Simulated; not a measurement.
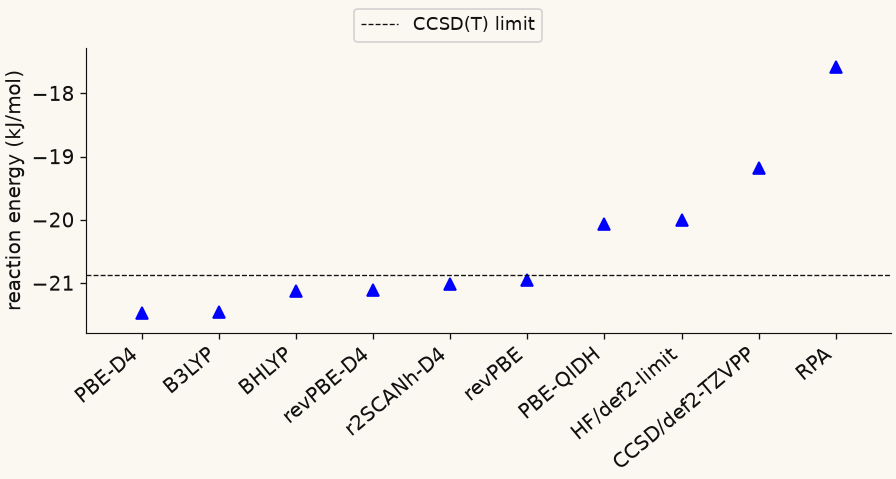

Electronic reaction energy of CH₃Cl₂InO (C[O][In]([Cl])[Cl]) + HfBrF₃ ([F][Hf]([F])([F])[Br]) → CH₃BrClInO (C[O][In]([Cl])[Br]) + HfClF₃ ([F][Hf]([F])([F])[Cl]) (SMILES in brackets) at several levels (functionals in def2-TZVPP unless a basis is named), isolated molecules at PBE0-D4 triple-zeta geometries, minima by their frequencies, no zero-point or thermal terms. The line is frozen-core CCSD(T) at the basis limit (MP2 extrapolated from triple and quadruple zeta, plus CCSD(T) less MP2 in a smaller set). PBE-QIDH and RPA hold a correlation term that converges slowly with the basis, so part of the distance to the limit is basis error. No dispersion term is added to B3LYP, BHLYP, revPBE and PBE-QIDH. The distance of CCSD/def2-TZVPP to the limit includes basis error. Core potentials past Kr.

Which level comes closest to the line (CCSD(T) limit), and which misses most?

Answer. Closest revPBE (−21.0 kJ/mol), against −20.9 kJ/mol; farthest RPA (−17.6 kJ/mol).

What range do the values span, the line included?

Answer. From −21.5 kJ/mol (PBE-D4) to −17.6 kJ/mol (RPA).

Known limits of this run: no scalar relativity up to krypton; outer-core shells are correlated without core-valence functions, which makes the correlated values less sure; spin-orbit coupling is left out, and with In and Hf it can shift these values; one conformer of each flexible molecule.
